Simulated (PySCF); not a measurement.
## Electronic structure of C₄H₆FNSi₂ in real space

The calculation's input:

```
{"job": {"kind": "uv", "xc": "wB97X-D", "basis": "def2-SVPD", "nstates": 8, "ntriplets": 3}, "charge": 0, "multiplicity": 1}
C      1.188387     0.539263    -1.613278
C      0.298779    -0.062873    -0.586605
C      0.249382    -1.347745    -0.200462
F      1.038719    -2.318002    -0.721357
Si    -1.076955    -1.524282     1.156989
Si    -1.047943     0.730258     0.508624
C     -0.273246     1.981435     1.659997
N      0.194342     2.726361     2.395548
H      0.593402     1.002903    -2.400307
H      1.840818    -0.210812    -2.058376
H      1.801406     1.319530    -1.161229
H     -2.202825    -2.378947     0.771197
H     -0.558934    -1.982732     2.447066
H     -2.046009     1.525171    -0.219973
```

Launched as:

```sh
OMP_NUM_THREADS=1 python probes_run.py task.json out
```

Geometry: GFN2-xTB.

Computed with PySCF 2.14.0, wB97X-D/def2-SVPD, SCF density, gas phase.

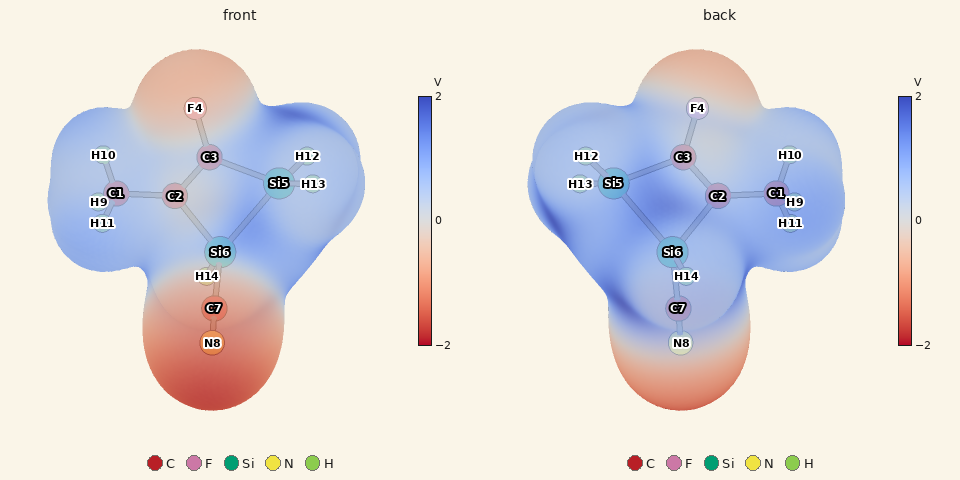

Figure 1. The electrostatic potential painted on the density surface at 0.002 e/bohr³, seen from the front and from behind; the colour scale runs from red (negative) to blue (positive).

**Which sites attract a positive test charge, and which a negative one?**

A positive charge is drawn to the negative regions and a negative charge to the positive ones. The most negative region (about −1.8 V) lies over N8, the most positive (about +1.8 V) over Si5 and Si6. N8 is a likely acceptor of a hydrogen bond.

**How polar is the molecule by this calculation?**

Its dipole moment is 3.27 D.

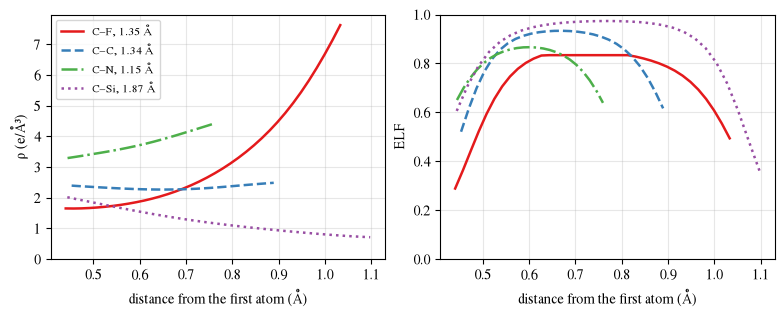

Figure 2. Electron density and electron localisation function along straight lines between neighbouring atoms. The curves leave out the atomic cores.

**What kind of bonding do the profiles show?**

C–F (1.35 Å): ρ at the midpoint is about 2.2 e/Å³, with its minimum of 1.6 e/Å³ about 0.5 Å from C; the ELF peaks at about 0.85 between the atoms; a shared but strongly polarised pair.
C–C (1.34 Å): ρ at the midpoint is about 2.3 e/Å³; the ELF peaks at about 0.95 between the atoms; a multiple bond.
C–N (1.15 Å): ρ at the midpoint is about 3.6 e/Å³; the ELF peaks at about 0.85 between the atoms: a multiple bond.
C–Si (1.87 Å): the density is about 0.89 e/Å³ at the midpoint; the ELF peaks at about 1 between the atoms (a shared electron pair).

The TDDFT wB97X-D/def2-SVPD run behind this (14 atoms in its input) needed 62 s on one thread of Arm Neoverse V2, with a peak memory of 0.93 GiB. The host was shared with other jobs, which can slow a run.
